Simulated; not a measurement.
# CH7AlClN: a changed input and its effect

System: CH7AlClN.
Method of run 1: RHF-MP2, frozen core/def2-QZVPP.

The geometry comes from this level: PBE0-D4/def2-TZVP. Text and figures count atoms from 1; the logs count them from 0 in places.

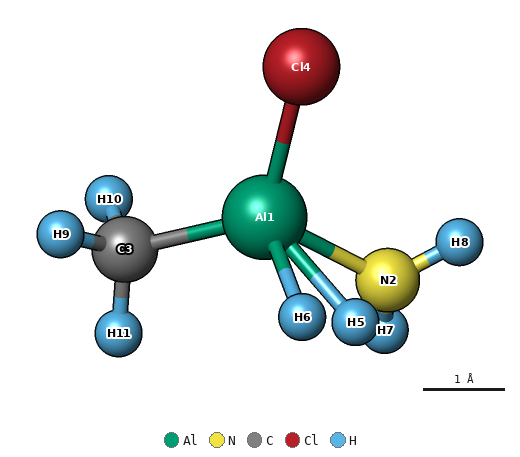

Figure 1. The structure (ball-and-stick view, seen at a tilt; atoms are numbered from 1 in the order of the input). Sticks mark near contacts.

## The input, run 1
```yaml
crystal:
  periodic: [false, false, false]
  atoms:
    - {symbol: Al, position_ang: [-0.349961, 0.318242, 0.342684]}
    - {symbol: N, position_ang: [1.496420, 0.185886, 0.706232]}
    - {symbol: C, position_ang: [-1.006773, -0.219970, -1.398479]}
    - {symbol: Cl, position_ang: [-1.232763, 1.885110, 1.454718]}
    - {symbol: H, position_ang: [0.677692, -0.769713, 1.322537]}
    - {symbol: H, position_ang: [-0.267152, -1.097652, 1.460006]}
    - {symbol: H, position_ang: [2.170069, -0.147979, 0.030681]}
    - {symbol: H, position_ang: [1.942802, 0.819743, 1.355229]}
    - {symbol: H, position_ang: [-2.074653, -0.452704, -1.368160]}
    - {symbol: H, position_ang: [-0.870858, 0.583196, -2.129904]}
    - {symbol: H, position_ang: [-0.484724, -1.104259, -1.775445]}
basis:
  gaussian: {orbitals: "def2-QZVPP.json"}
correlation: {method: mp2}
```

Command:
```bash
dft run in.yaml --threads 4 --pin off --events-out ev --progress --plain --max-ram 9574MiB
```

Hardware: 4 threads of Arm Neoverse V1, 23 GiB of memory available, shared host.

## Output (run 1)
```
Functional definition: HF
  exchange = exact_x
  correlation = 0
2724 factors; integrals over basis functions are off by at most 7.2e-4 eV
mean field evaluation 1: about -21708.7717 eV, gradient 4.4e1 eV
mean field evaluation 2: about -21708.8567 eV, gradient 4.4e1 eV
mean field evaluation 4: about -21713.2136 eV, gradient 3.7e0 eV
mean field evaluation 8: about -21713.2688 eV, gradient 2.0e-1 eV
mean field -21713.26909739 eV, -797.9479215468 hartree, gradient 4.7e-6 eV, S^2 0.000000; 0 other end points of the search recorded, 0 dependent functions left out
12 core orbitals not correlated: weight in the atoms' cores, before any rotation towards them, 1.000 or more for the frozen orbitals, at most 0.000 for the correlated occupied ones
reference -21713.26909739 eV, -797.9479215468 hartree; 13, 13 occupied and 439, 439 virtual orbitals, 2724 factors
second order -20.70206407 eV of doubles, -0.00000000 eV of singles
Total energy: -21733.97116146 eV, -798.7087083690 hartree
```

For run 2 the input was changed thus:
```diff
-    - {symbol: Al, position_ang: [-0.349961, 0.318242, 0.342684]}
-    - {symbol: N, position_ang: [1.496420, 0.185886, 0.706232]}
-    - {symbol: C, position_ang: [-1.006773, -0.219970, -1.398479]}
-    - {symbol: Cl, position_ang: [-1.232763, 1.885110, 1.454718]}
-    - {symbol: H, position_ang: [0.677692, -0.769713, 1.322537]}
-    - {symbol: H, position_ang: [-0.267152, -1.097652, 1.460006]}
-    - {symbol: H, position_ang: [2.170069, -0.147979, 0.030681]}
-    - {symbol: H, position_ang: [1.942802, 0.819743, 1.355229]}
-    - {symbol: H, position_ang: [-2.074653, -0.452704, -1.368160]}
-    - {symbol: H, position_ang: [-0.870858, 0.583196, -2.129904]}
-    - {symbol: H, position_ang: [-0.484724, -1.104259, -1.775445]}
+    - {symbol: Al, position_ang: [-0.648960, 0.054650, 0.564721]}
+    - {symbol: N, position_ang: [1.387967, 0.087633, 0.742278]}
+    - {symbol: C, position_ang: [-0.946362, -0.336624, -1.330474]}
+    - {symbol: Cl, position_ang: [-0.948605, 2.112154, 1.141416]}
+    - {symbol: H, position_ang: [1.829726, -0.805555, 0.548468]}
+    - {symbol: H, position_ang: [-1.022992, -1.003281, 1.697505]}
+    - {symbol: H, position_ang: [1.782695, 0.782368, 0.115206]}
+    - {symbol: H, position_ang: [1.630382, 0.361940, 1.689731]}
+    - {symbol: H, position_ang: [-2.015796, -0.332927, -1.563688]}
+    - {symbol: H, position_ang: [-0.480475, 0.403842, -1.989026]}
+    - {symbol: H, position_ang: [-0.567478, -1.324302, -1.616037]}
```

Predict how the results change.

With the same method and basis, run 2 lies 32.1 kcal/mol lower.

## Output (run 2)
```
Functional definition: HF
  exchange = exact_x
  correlation = 0
2714 factors; integrals over basis functions are off by at most 8.6e-4 eV
mean field evaluation 1: about -21711.1670 eV, gradient 4.0e1 eV
mean field evaluation 2: about -21711.2542 eV, gradient 4.0e1 eV
mean field evaluation 4: about -21715.1138 eV, gradient 3.1e0 eV
mean field evaluation 8: about -21715.1579 eV, gradient 2.1e-1 eV
mean field -21715.15807400 eV, -798.0173401568 hartree, gradient 2.2e-6 eV, S^2 0.000000; 0 other end points of the search recorded, 0 dependent functions left out
12 core orbitals not correlated: weight in the atoms' cores, before any rotation towards them, 1.000 or more for the frozen orbitals, at most 0.000 for the correlated occupied ones
reference -21715.15807400 eV, -798.0173401568 hartree; 13, 13 occupied and 439, 439 virtual orbitals, 2714 factors
second order -20.20360137 eV of doubles, -0.00000000 eV of singles
Total energy: -21735.36167537 eV, -798.7598088126 hartree
```

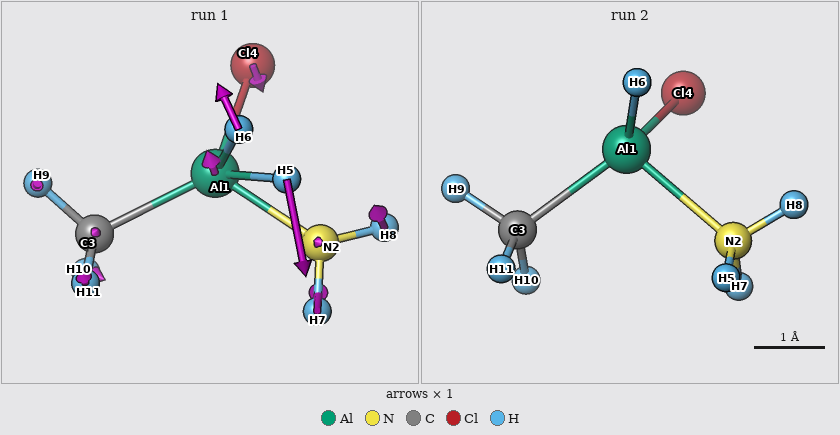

Figure 2. The two input geometries at one scale (ball-and-stick view, seen at a tilt). The pink arrows on the first give the shifts of the atoms after the best rigid fit, at true length. The atom that moves furthest after the best rigid fit is H5 (1.44 Å). By element the largest moves are H 1.44 Å, Cl 0.48 Å, Al 0.46 Å, N 0.14 Å, C 0.14 Å. Among the contacts that change: Al1–H5 1.789 → 2.624 Å, N2–H5 1.401 → 1.015 Å, Al1–H6 1.806 → 1.594 Å, Al1–N2 1.886 → 2.045 Å.

## The two runs side by side

```tsv
quantity	run 1	run 2
outcome	converged	converged
total energy (hartree)	−798.708708	−798.759809
wall time (shared host)	18 s	19 s
```
